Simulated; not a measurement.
# AlN2O2: one candidate of a structure search, part 2 of 4

Aim: relax a trial structure of AlN2O2 and see where it ends.

DFT PBE, scalar-relativistic, plane waves, PAW.

## (4) Coarse relaxation

input.yaml reads:

```yaml
crystal:
  lattice:
    - [3.16876658, 0.0, 0.0]
    - [-1.58438329, 2.74423236, 0.0]
    - [0.0, 0.0, 5.52227188]
  atoms:
    - { symbol: Al, position: [0.0, 0.0, 0.0] }
    - { symbol: "N", position: [0.33333333, 0.66666667, 0.2818] }
    - { symbol: "N", position: [0.66666667, 0.33333333, 0.7182] }
    - { symbol: O, position: [0.33333333, 0.66666667, 0.62900001] }
    - { symbol: O, position: [0.66666667, 0.33333333, 0.37099999] }
basis:
  ecutwfc: 420
kpoints:
  mp_grid: { grid: [6, 6, 4] }
hamiltonian:
  xc: pbe
scf:
  occupations: { method: gaussian, width: 0.1 }
  lower_state_search: "off"
output:
  forces: true
  stress: true
  eigenvalues: true
relax:
  adjacent_minimum: "off"
  f_tol: 0.04
  max_steps: 70
  cell: { stress_tol: 0.4 }
```

Command:

```bash
$ dft run input.yaml --threads 1 --pin off --max-ram 2560MiB --backend cpu --events-out ev --progress --plain --runs-dir out
```

What it wrote:

```text
Warning: RAYON_NUM_THREADS=1 ignored (pool sized by the plan → 1); use --threads N
Engine: dft, x86_64-unknown-linux-gnu
Pseudopotentials: kind: paw
Pseudopotential: Al, paw, valence charge 3, recommended cutoff 420 eV (normal), Al.paw
Pseudopotential: N, paw, valence charge 5, recommended cutoff 420 eV (normal), N.paw
Pseudopotential: O, paw, valence charge 6, recommended cutoff 420 eV (normal), O.paw
Functional definition: PBE
  parameter kappa = 0.804
  parameter beta = 0.06672455060314922
  exchange = pbe_x(kappa = kappa, mu = beta*pi^2/3)
  correlation = pbe_c(beta = beta)
Crystal: 5 atoms, lattice volume = 48.021 Å³
Basis set: ecut = 420 eV, 931 PW (Γ), exchange–correlation on 48×48×80 points (8 copies of the dense FFT grid, shifted against one another)
Bands: 18, of which v1, the nominal top of the filled ones, is band 13 counted from 1 (12 counted from 0)
Symmetry: 12 space group operations
Space group: P-3m1 (ITA 164), of the structure as read, at distance tolerance 3.6e-5 Å
k-points: 24 of 144
Non-local potential: Al, projectors of the file, l = 0: 2, l = 1: 2, l = 2: 1
Non-local potential: N, projectors of the file, l = 0: 2, l = 1: 2, l = 2: 1
Non-local potential: O, projectors of the file, l = 0: 2, l = 1: 2, l = 2: 1
PAW form: soft (Blöchl's): semilocal exchange-correlation on the pseudo side does not see the compensation charge
PAW one-centre angular grid: Al, 110 points (default); XC on 64 Gauss nodes
PAW one-centre angular grid: N, 110 points (default); XC on 64 Gauss nodes
PAW one-centre angular grid: O, 110 points (default); XC on 64 Gauss nodes
Initial density: superposition of atomic densities (neutral atoms: chi_scale 0, normalization atom), corrected by the library's trained network
Initial wavefunctions: pseudopotential atomic-orbital guess
Functional: x = pbe(κ = 0.804, μ = 0.2195149727645171), c = pbe(β = 0.06672455060314922)
SCF iter   1: F=—  HF=-2425.623817 eV  |F-HF|=—  |Δ(HF+E_count)|=         —  Δρ=1.18e-2  dr2=5.84e-2  ethr=1.77e-3  ⟨swp⟩=5.1  Hψ=2076  notcnv=0
preconditioner: auto → Kerker (q_TF=auto, 2.447 Å⁻¹)  [metal: Δε(μ)=0.092 eV  Ē_g=10.461 eV  σ=0.100 eV  W_gap=0.48  n_scr=10 (ndim 8)  ℏωp=26.8 eV  f_vac=0.002  D(μ)=2.78/eV (n_scr^D=34)]
SCF iter   2: F=—  HF=-2425.616858 eV  |F-HF|=—  |Δ(HF+E_count)|=   6.96e-3  Δρ=5.67e-3  dr2=1.70e-2  ethr=2.34e-4  ⟨swp⟩=1.0  Hψ=624  notcnv=0
SCF iter   3: F=—  HF=-2425.615090 eV  |F-HF|=—  |Δ(HF+E_count)|=   1.77e-3  Δρ=6.44e-4  dr2=5.68e-4  ethr=6.79e-5  ⟨swp⟩=1.0  Hψ=420  notcnv=0
SCF iter   4: F=—  HF=-2425.615061 eV  |F-HF|=—  |Δ(HF+E_count)|=   2.85e-5  Δρ=2.00e-4  dr2=6.35e-5  ethr=2.27e-6  ⟨swp⟩=2.0  Hψ=536  notcnv=0
SCF iter   5: F=—  HF=-2425.615019 eV  |F-HF|=—  |Δ(HF+E_count)|=   4.22e-5  Δρ=7.39e-5  dr2=4.75e-6  ethr=2.54e-7  ⟨swp⟩=2.5  Hψ=686  notcnv=0
SCF iter   6: F=—  HF=-2425.615021 eV  |F-HF|=—  |Δ(HF+E_count)|=   2.31e-6  Δρ=1.63e-5  dr2=1.41e-7  ethr=1.90e-8  ⟨swp⟩=2.0  Hψ=658  notcnv=0
SCF iter   7: F=-2425.615022 eV  HF=-2425.615022 eV  |F-HF|=9.00e-9  |Δ(HF+E_count)|=   1.23e-7  Δρ=4.21e-6  dr2=6.87e-9  ethr=4.00e-10  ⟨swp⟩=5.6  Hψ=1685  notcnv=0
SCF 1 converged in 7 iterations: F = -2425.615022 eV  dr2 = 6.87e-9
relax step   1: F+E_penalty+E_count = -2425.61502157 eV  Δ(F+E_penalty+E_count) = +0.000e0 eV  max|allowed force component| = 2.268e0 eV/Å  Δτ_max = 0.0000 Å  P = +8.461 GPa  Ω = 48.021 Å³  (7 SCF iters, dr2 threshold 1.00e-7 eV, accepted)
Crystal: 5 atoms, lattice volume = 48.533 Å³
Basis set: ecut = 420 eV, 965 PW (Γ), exchange–correlation on 48×48×80 points (8 copies of the dense FFT grid, shifted against one another)
Initial density: handed on by an earlier stage of this run
Initial wavefunctions: those handed on with the density
iter 1 solved again at ethr=8.24e-4 eV; its pass at ethr=3.10e-3 eV (dr2=2.06e-1 eV) is discarded
SCF iter   1: F=—  HF=-2426.443472 eV  |F-HF|=—  |Δ(HF+E_count)|=         —  Δρ=2.34e-2  dr2=2.08e-1  ethr=8.24e-4  ⟨swp⟩=1.0  Hψ=2574  notcnv=0
preconditioner: auto → Kerker (q_TF=auto, 2.443 Å⁻¹)  [metal: Δε(μ)=0.012 eV  Ē_g=10.555 eV  σ=0.100 eV  W_gap=0.07  n_scr=10 (ndim 8)  ℏωp=26.7 eV  f_vac=0.010  D(μ)=3.77/eV (n_scr^D=36)]
SCF iter   2: F=—  HF=-2426.413744 eV  |F-HF|=—  |Δ(HF+E_count)|=   2.97e-2  Δρ=1.09e-2  dr2=7.25e-2  ethr=8.24e-4  ⟨swp⟩=1.0  Hψ=432  notcnv=0
SCF iter   3: F=—  HF=-2426.399154 eV  |F-HF|=—  |Δ(HF+E_count)|=   1.46e-2  Δρ=2.03e-3  dr2=5.97e-3  ethr=2.90e-4  ⟨swp⟩=1.5  Hψ=510  notcnv=0
SCF iter   4: F=—  HF=-2426.397830 eV  |F-HF|=—  |Δ(HF+E_count)|=   1.32e-3  Δρ=4.34e-4  dr2=1.89e-4  ethr=2.39e-5  ⟨swp⟩=2.5  Hψ=625  notcnv=0
SCF iter   5: F=—  HF=-2426.397950 eV  |F-HF|=—  |Δ(HF+E_count)|=   1.20e-4  Δρ=1.81e-4  dr2=2.45e-5  ethr=7.56e-7  ⟨swp⟩=2.6  Hψ=695  notcnv=0
SCF iter   6: F=—  HF=-2426.397978 eV  |F-HF|=—  |Δ(HF+E_count)|=   2.87e-5  Δρ=4.38e-5  dr2=9.91e-7  ethr=9.79e-8  ⟨swp⟩=2.1  Hψ=696  notcnv=0
SCF iter   7: F=-2426.397981 eV  HF=-2426.397981 eV  |F-HF|=3.64e-8  |Δ(HF+E_count)|=   2.21e-6  Δρ=8.42e-6  dr2=2.62e-8  ethr=2.00e-9  ⟨swp⟩=5.5  Hψ=2052  notcnv=0
SCF 2 converged in 7 iterations: F = -2426.397981 eV  dr2 = 2.62e-8
relax step   2: F+E_penalty+E_count = -2426.39798063 eV  Δ(F+E_penalty+E_count) = -7.830e-1 eV  max|allowed force component| = 2.097e0 eV/Å  Δτ_max = 0.1260 Å  P = +0.801 GPa  Ω = 48.533 Å³  energy of the carried Pulay correction = -2.452e-3 eV  (7 SCF iters, dr2 threshold 5.00e-7 eV, accepted)
Crystal: 5 atoms, lattice volume = 46.773 Å³
Basis set: ecut = 420 eV, 929 PW (Γ), exchange–correlation on 48×48×80 points (8 copies of the dense FFT grid, shifted against one another)
iter 1 solved again at ethr=2.10e-3 eV; its pass at ethr=3.10e-3 eV (dr2=5.25e-1 eV) is discarded
SCF iter   1: F=—  HF=-2427.541843 eV  |F-HF|=—  |Δ(HF+E_count)|=         —  Δρ=5.01e-2  dr2=5.26e-1  ethr=2.10e-3  ⟨swp⟩=1.0  Hψ=2680  notcnv=0
preconditioner: auto → LDOS  [metal: Δε(μ)=0.007 eV  Ē_g=11.019 eV  σ=0.100 eV  W_gap=0.04  n_scr=8 (ndim 8)  ℏωp=27.1 eV  f_vac=0.015  D(μ)=4.58/eV (n_scr^D=54)  β→1.0]
SCF iter   2: F=—  HF=-2427.450663 eV  |F-HF|=—  |Δ(HF+E_count)|=   9.12e-2  Δρ=1.99e-2  dr2=6.67e-2  ethr=2.10e-3  ⟨swp⟩=3.0  Hψ=857  notcnv=0  defer=1
SCF iter   3: F=—  HF=-2427.437466 eV  |F-HF|=—  |Δ(HF+E_count)|=   1.32e-2  Δρ=5.28e-3  dr2=1.33e-2  ethr=2.67e-4  ⟨swp⟩=2.6  Hψ=874  notcnv=0
SCF iter   4: F=—  HF=-2427.435962 eV  |F-HF|=—  |Δ(HF+E_count)|=   1.50e-3  Δρ=2.71e-3  dr2=3.08e-3  ethr=5.31e-5  ⟨swp⟩=2.1  Hψ=635  notcnv=0
SCF iter   5: F=—  HF=-2427.435472 eV  |F-HF|=—  |Δ(HF+E_count)|=   4.89e-4  Δρ=5.00e-4  dr2=1.04e-4  ethr=1.23e-5  ⟨swp⟩=1.5  Hψ=500  notcnv=0
SCF iter   6: F=—  HF=-2427.435473 eV  |F-HF|=—  |Δ(HF+E_count)|=   9.70e-7  Δρ=5.31e-5  dr2=1.98e-6  ethr=4.18e-7  ⟨swp⟩=2.3  Hψ=649  notcnv=0
SCF iter   7: F=-2427.435473 eV  HF=-2427.435473 eV  |F-HF|=2.03e-7  |Δ(HF+E_count)|=   3.22e-8  Δρ=2.21e-5  dr2=2.48e-7  ethr=2.00e-9  ⟨swp⟩=6.9  Hψ=2109  notcnv=0
SCF 3 converged in 7 iterations: F = -2427.435473 eV  dr2 = 2.48e-7
relax step   3: F+E_penalty+E_count = -2427.43547300 eV  Δ(F+E_penalty+E_count) = -1.037e0 eV  max|allowed force component| = 1.258e0 eV/Å  Δτ_max = 0.1945 Å  P = -0.925 GPa  Ω = 46.773 Å³  energy of the carried Pulay correction = +6.090e-3 eV  (7 SCF iters, dr2 threshold 5.00e-7 eV, accepted)
[... from here on, the SCF cycles and remarks between the steps are left out ...]
relax step   4: F+E_penalty+E_count = -2427.75537276 eV  Δ(F+E_penalty+E_count) = -3.199e-1 eV  max|allowed force component| = 8.695e-1 eV/Å  Δτ_max = 0.1950 Å  P = +5.267 GPa  Ω = 46.645 Å³  energy of the carried Pulay correction = +6.721e-3 eV  (7 SCF iters, dr2 threshold 5.00e-7 eV, accepted)
relax step   5: F+E_penalty+E_count = -2428.06941095 eV  Δ(F+E_penalty+E_count) = -3.140e-1 eV  max|allowed force component| = 5.695e-1 eV/Å  Δτ_max = 0.0231 Å  P = -0.329 GPa  Ω = 48.606 Å³  energy of the carried Pulay correction = -2.802e-3 eV  (6 SCF iters, dr2 threshold 5.00e-7 eV, accepted)
relax step   6: F+E_penalty+E_count = -2428.30706657 eV  Δ(F+E_penalty+E_count) = -2.377e-1 eV  max|allowed force component| = 2.290e-1 eV/Å  Δτ_max = 0.0462 Å  P = -0.702 GPa  Ω = 49.369 Å³  energy of the carried Pulay correction = -6.405e-3 eV  (6 SCF iters, dr2 threshold 5.00e-7 eV, accepted)
relax step   7: F+E_penalty+E_count = -2428.37203203 eV  Δ(F+E_penalty+E_count) = -6.497e-2 eV  max|allowed force component| = 6.332e-2 eV/Å  Δτ_max = 0.0551 Å  P = +0.593 GPa  Ω = 50.611 Å³  energy of the carried Pulay correction = -1.215e-2 eV  (6 SCF iters, dr2 threshold 5.00e-7 eV, accepted)
relax step   8: F+E_penalty+E_count = -2428.37168174 eV  Δ(F+E_penalty+E_count) = +3.503e-4 eV  max|allowed force component| = 6.870e-2 eV/Å  Δτ_max = 0.0185 Å  P = +0.176 GPa  Ω = 51.060 Å³  energy of the carried Pulay correction = -1.419e-2 eV  (6 SCF iters, dr2 threshold 5.00e-7 eV, accepted)
relax step   9: F+E_penalty+E_count = -2428.37133042 eV  Δ(F+E_penalty+E_count) = +3.513e-4 eV  max|allowed force component| = 1.310e-2 eV/Å  Δτ_max = 0.0065 Å  P = -0.236 GPa  Ω = 51.231 Å³  energy of the carried Pulay correction = -1.497e-2 eV  (5 SCF iters, dr2 threshold 2.95e-7 eV, accepted)
relax step  10: F+E_penalty+E_count = -2428.42277052 eV  Δ(F+E_penalty+E_count) = -5.144e-2 eV  max|allowed force component| = 2.815e-2 eV/Å  Δτ_max = 0.0000 Å  P = +1.110 GPa  Ω = 51.231 Å³  stress off target by 2.99e0 GPa  SCF on the basis re-selected at this cell (its energy is not comparable with the rows above)  (6 SCF iters)
relax step  11: F+E_penalty+E_count = -2428.43387334 eV  Δ(F+E_penalty+E_count) = -1.110e-2 eV  max|allowed force component| = 2.873e-2 eV/Å  Δτ_max = 0.0341 Å  P = +1.157 GPa  Ω = 52.386 Å³  energy of the carried Pulay correction = -8.003e-3 eV  (5 SCF iters, dr2 threshold 5.00e-7 eV, accepted)
relax step  12: F+E_penalty+E_count = -2428.43061581 eV  Δ(F+E_penalty+E_count) = +3.258e-3 eV  max|allowed force component| = 1.762e-2 eV/Å  Δτ_max = 0.0315 Å  P = +0.243 GPa  Ω = 53.714 Å³  energy of the carried Pulay correction = -1.794e-2 eV  (6 SCF iters, dr2 threshold 5.00e-7 eV, accepted)
relax step  13: F+E_penalty+E_count = -2428.42907526 eV  Δ(F+E_penalty+E_count) = +1.541e-3 eV  max|allowed force component| = 7.481e-3 eV/Å  Δτ_max = 0.0031 Å  P = +0.064 GPa  Ω = 53.924 Å³  energy of the carried Pulay correction = -1.972e-2 eV  (4 SCF iters, dr2 threshold 5.00e-7 eV, accepted)
relax step  14: F+E_penalty+E_count = -2428.45694415 eV  Δ(F+E_penalty+E_count) = -2.787e-2 eV  max|allowed force component| = 4.967e-3 eV/Å  Δτ_max = 0.0000 Å  P = +0.349 GPa  Ω = 53.924 Å³  stress off target by 1.15e0 GPa  SCF on the basis re-selected at this cell (its energy is not comparable with the rows above)  (5 SCF iters)
relax step  15: F+E_penalty+E_count = -2428.45411109 eV  Δ(F+E_penalty+E_count) = +2.833e-3 eV  max|allowed force component| = 4.688e-3 eV/Å  Δτ_max = 0.0326 Å  P = +0.055 GPa  Ω = 55.285 Å³  energy of the carried Pulay correction = -8.607e-3 eV  (6 SCF iters, dr2 threshold 5.00e-7 eV, accepted)
relax step  16: F+E_penalty+E_count = -2428.46409745 eV  Δ(F+E_penalty+E_count) = -9.986e-3 eV  max|allowed force component| = 4.594e-3 eV/Å  Δτ_max = 0.0000 Å  P = +0.151 GPa  Ω = 55.285 Å³  stress off target by 5.53e-1 GPa  SCF on the basis re-selected at this cell (its energy is not comparable with the rows above)  (5 SCF iters)
relax step  17: F+E_penalty+E_count = -2428.45982605 eV  Δ(F+E_penalty+E_count) = +4.271e-3 eV  max|allowed force component| = 1.808e-2 eV/Å  Δτ_max = 0.0286 Å  P = +0.063 GPa  Ω = 56.387 Å³  energy of the carried Pulay correction = -6.716e-3 eV  (6 SCF iters, dr2 threshold 5.00e-7 eV, accepted)
relax step  18: F+E_penalty+E_count = -2428.46748535 eV  Δ(F+E_penalty+E_count) = -7.659e-3 eV  max|allowed force component| = 1.697e-2 eV/Å  Δτ_max = 0.0000 Å  P = +0.125 GPa  Ω = 56.387 Å³  stress off target by 4.45e-1 GPa  SCF on the basis re-selected at this cell (its energy is not comparable with the rows above)  (4 SCF iters)
relax step  19: F+E_penalty+E_count = -2428.46307333 eV  Δ(F+E_penalty+E_count) = +4.412e-3 eV  max|allowed force component| = 8.388e-2 eV/Å  Δτ_max = 0.0184 Å  P = -0.110 GPa  Ω = 57.221 Å³  energy of the carried Pulay correction = -4.805e-3 eV  (5 SCF iters, dr2 threshold 4.94e-7 eV, accepted)
relax step  20: F+E_penalty+E_count = -2428.46351434 eV  Δ(F+E_penalty+E_count) = -4.410e-4 eV  max|allowed force component| = 8.731e-3 eV/Å  Δτ_max = 0.0049 Å  P = +0.020 GPa  Ω = 57.261 Å³  energy of the carried Pulay correction = -5.112e-3 eV  (5 SCF iters, dr2 threshold 4.40e-7 eV, accepted)
iter 1 solved again at ethr=3.43e-7 eV; its pass at ethr=3.10e-3 eV (dr2=8.57e-5 eV) is discarded
SCF iter   1: F=—  HF=-2428.469001 eV  |F-HF|=—  |Δ(HF+E_count)|=         —  Δρ=1.94e-4  dr2=3.11e-6  ethr=3.43e-7  ⟨swp⟩=3.5  Hψ=3791  notcnv=0
preconditioner: auto → LDOS  [metal: Δε(μ)=0.027 eV  Ē_g=11.510 eV  σ=0.100 eV  W_gap=0.15  n_scr=10 (ndim 8)  ℏωp=24.5 eV  f_vac=0.176  D(μ)=1.79/eV (n_scr^D=10)  β→1.0]
SCF iter   2: F=—  HF=-2428.469013 eV  |F-HF|=—  |Δ(HF+E_count)|=   1.13e-5  Δρ=3.81e-5  dr2=3.70e-7  ethr=1.24e-8  ⟨swp⟩=2.1  Hψ=752  notcnv=0
SCF iter   3: F=—  HF=-2428.469012 eV  |F-HF|=—  |Δ(HF+E_count)|=   8.69e-8  Δρ=5.56e-6  dr2=6.98e-9  ethr=1.48e-9  ⟨swp⟩=2.1  Hψ=762  notcnv=0
SCF iter   4: F=-2428.469012 eV  HF=-2428.469012 eV  |F-HF|=2.59e-11  |Δ(HF+E_count)|=   4.44e-9  Δρ=6.91e-7  dr2=1.94e-10  ethr=1.28e-11  ⟨swp⟩=7.0  Hψ=2119  notcnv=0
SCF 21 converged in 4 iterations: F = -2428.469012 eV  dr2 = 1.94e-10
relax step  21: F+E_penalty+E_count = -2428.46901248 eV  Δ(F+E_penalty+E_count) = -5.498e-3 eV  max|allowed force component| = 9.255e-3 eV/Å  Δτ_max = 0.0000 Å  P = +0.059 GPa  Ω = 57.261 Å³  stress off target by 2.43e-1 GPa  SCF on the basis re-selected at this cell (its energy is not comparable with the rows above)  (4 SCF iters)
basis re-selected at this cell: Δ(F+E_penalty+E_count) = -5.498e-3 eV, ΔP = +0.039 GPa vs the last step (what re-selecting the basis moved, of the pressure what is left beyond the Pulay correction that the steps carried, after the strain that the cell walked since its last selection, with what the two solves' SCF thresholds leave and, on support functions, any second-order correction that the steps lacked; it is no measure of the basis error at this ecutwfc). This SCF's stress stands 2.43e-1 GPa from its target on what of the cell is left free (relax.cell.stress_tol is 4.00e-1 GPa) and its largest allowed force component is 9.26e-3 eV/Å (relax.f_tol is 4.00e-2 eV/Å): within both
SCF converged after 4 iterations
Free energy (F): -2428.469012 eV
Harris-Foulkes:  -2428.469012 eV  (|F-HF|=2.59e-11)
Internal energy: -2428.460080 eV  (E = F + TS)
E sigma→0 (E₀):  -2428.464546 eV
Entropy (-TS):   -0.008933 eV (-1.787 meV/atom)
Fermi energy:    4.809090 eV
--- Per-component energies (eV) ---
  E_band       = -87.450026
  E_kinetic    = 612.272652
  E_local      = -1497.459821  (includes V_loc(G=0)·N_el)
  E_nonlocal   = 199.324370
  E_hartree    = 533.247974
  E_xc         = -302.601404
  E_vxc        = -363.517428  (∫ρ·V_xc dr)
  E_paw        = -1030.319217  (= ΣΔE_a)
  E_vpaw       = -104.570491  (= ΣTr[D̂ρ^β])
  E_aug_tail   = 0.004445  (compensation charges beyond the density's cutoff)
  E_ewald      = -942.929079
  E_smearing   = -0.008933  (= −TS)
  E_closure    = 0.000000  (closes the sum)
  Σ components = -2428.469012   (vs F -2428.469012, Δ=0.00e0)
--- Forces (eV/Å), atoms counted from 1 ---
  atom   1  Al     0.00000000    -0.00000000     0.00000000
  atom   2  N      0.00000000     0.00000000     0.00925544
  atom   3  N      0.00000000    -0.00000000    -0.00925544
  atom   4  O     -0.00000000     0.00000000     0.00246226
  atom   5  O     -0.00000000    -0.00000000    -0.00246226
  max |Σ_I F_I| component: 1.11e-16 eV/Å
--- Stress (GPa, compression-positive) ---
       -0.033085       0.000000       0.000000
        0.000000      -0.033085      -0.000000
        0.000000      -0.000000       0.242927
  P = ⅓ Tr σ = 0.0589 GPa (0.589 kbar)
--- Band table (eV; the first three rows and the last of 24) ---
  k-point 0: bands = ["-16.2254", "-15.6545", "-8.3462", "-6.8564", "-0.8039", "-0.5765", "-0.5765", "-0.2009", "-0.2009", "1.1598", "3.3740", "4.2713", "4.2713", "4.3121", "4.4711", "4.4711", "9.5241", "12.8040"]
  k-point 1: bands = ["-16.2166", "-15.6657", "-8.3349", "-6.8599", "-0.7364", "-0.5725", "-0.5725", "-0.2047", "-0.2047", "0.9590", "3.4844", "4.2733", "4.2733", "4.3292", "4.4696", "4.4696", "9.7072", "12.1864"]
  k-point 2: bands = ["-16.2074", "-15.6773", "-8.3235", "-6.8635", "-0.6553", "-0.5688", "-0.5688", "-0.2086", "-0.2086", "0.7595", "3.5786", "4.2754", "4.2754", "4.3471", "4.4680", "4.4680", "9.9420", "11.7484"]
  k-point 23: bands = ["-14.1708", "-14.1708", "-10.2660", "-10.2660", "-4.1545", "-3.1561", "-0.6107", "-0.6107", "1.3016", "1.3016", "4.5762", "4.5762", "4.8252", "5.0802", "5.0802", "6.9375", "11.0173", "13.6683"]
--- Relaxed structure (16 steps of the walk, 16 accepted, 5 SCFs on fresh bases) ---
  F+E_penalty+E_count = -2428.46901248 eV   max|allowed force component| = 9.255e-3 eV/Å   (the final SCF, on the basis selected at the relaxed cell)
  cell:  # Å, volume = 57.2609 Å³
    - [3.1430644622017914, 8.954743654321702e-34, 1.9028830265433616e-33]
    - [-1.5715322311008957, 2.721973669998826, -1.3239929305216224e-31]
    - [3.31619169707256e-33, -2.645150553664936e-31, 6.693004604457973]
  atoms:
    - { symbol: Al, position: [-2.9569456163795187e-34, -1.1667592660874713e-33, -1.5706610555154403e-20] }
    - { symbol: N, position: [0.33333333333333337, 0.6666666666666667, 0.17462016143623332] }
    - { symbol: N, position: [0.6666666666666666, 0.33333333333333337, 0.8253798385637667] }
    - { symbol: O, position: [0.33333333333333337, 0.6666666666666667, 0.7524304222712069] }
    - { symbol: O, position: [0.6666666666666666, 0.33333333333333337, 0.24756957772879273] }
```

It took 23 s on 1 thread of Intel Xeon 6975P-C (Granite Rapids), shared host; peak memory 0.37 GiB.

Relaxation path:

| step | energy from step 1 (eV/cell) | largest force component (eV/Å) | pressure (GPa) | volume (Å³) |
| --- | --- | --- | --- | --- |
| 1 | 0.0000 | 2.2679 | 8.46 | 48.02 |
| 2 | -0.7830 | 2.0967 | 0.80 | 48.53 |
| 3 | -1.8205 | 1.2576 | -0.92 | 46.77 |
| 4 | -2.1404 | 0.8695 | 5.27 | 46.65 |
| 5 | -2.4544 | 0.5695 | -0.33 | 48.61 |
| 6 | -2.6920 | 0.2290 | -0.70 | 49.37 |
| 7 | -2.7570 | 0.0633 | 0.59 | 50.61 |
| 8 | -2.7567 | 0.0687 | 0.18 | 51.06 |
| 9 | -2.7563 | 0.0131 | -0.24 | 51.23 |
| 10 | -2.8077 | 0.0281 | 1.11 | 51.23 |
| 11 | -2.8189 | 0.0287 | 1.16 | 52.39 |
| 12 | -2.8156 | 0.0176 | 0.24 | 53.71 |
| 13 | -2.8141 | 0.0075 | 0.06 | 53.92 |
| 14 | -2.8419 | 0.0050 | 0.35 | 53.92 |
| 15 | -2.8391 | 0.0047 | 0.05 | 55.29 |
| 16 | -2.8491 | 0.0046 | 0.15 | 55.29 |
| 17 | -2.8448 | 0.0181 | 0.06 | 56.39 |
| 18 | -2.8525 | 0.0170 | 0.13 | 56.39 |
| 19 | -2.8481 | 0.0839 | -0.11 | 57.22 |
| 20 | -2.8485 | 0.0087 | 0.02 | 57.26 |
| 21 | -2.8540 | 0.0093 | 0.06 | 57.26 |

Step 1 is the start. Steps 10, 14, 16, 18, 21 each repeat the geometry before them on a plane-wave basis chosen anew, so the energy can jump there without any move. The walk judges its steps with a correction for the finite basis (Pulay term) that this column leaves out, so accepted steps can climb here and lower ones be refused.

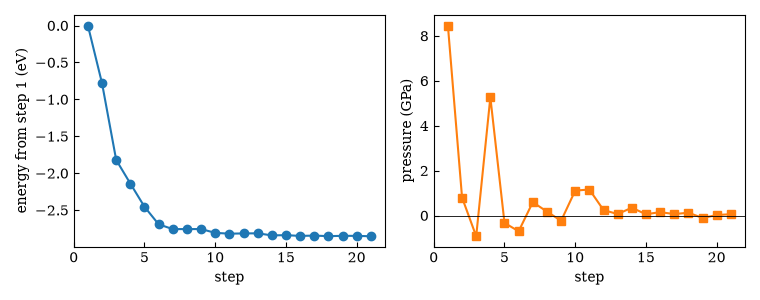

Energy and pressure along the relaxation.

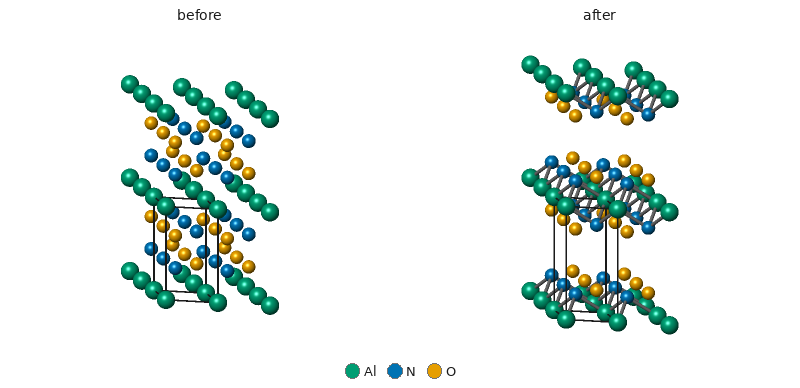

The structure before (left) and after (right) the relaxation, drawn at the same scale.

|  | before | after | change |
| --- | --- | --- | --- |
| a (Å) | 3.169 | 3.143 | -0.8 % |
| b (Å) | 3.169 | 3.143 | -0.8 % |
| c (Å) | 5.522 | 6.693 | +21.2 % |
| volume (Å³/atom) | 9.60 | 11.45 | +19.2 % |
| shortest distance (Å) | 1.895 | 1.879 | -0.8 % |
| space group (0.01 Å) | P-3m1 | P-3m1 | same |

The end holds layers, chains or molecules that no bond joins, and this functional has no dispersion term, so the space between them comes out too large.

Forces and stress were held to the start's 12 operations: a distortion of lower symmetry was not tested.

(Part 2 of 4 ends here.)
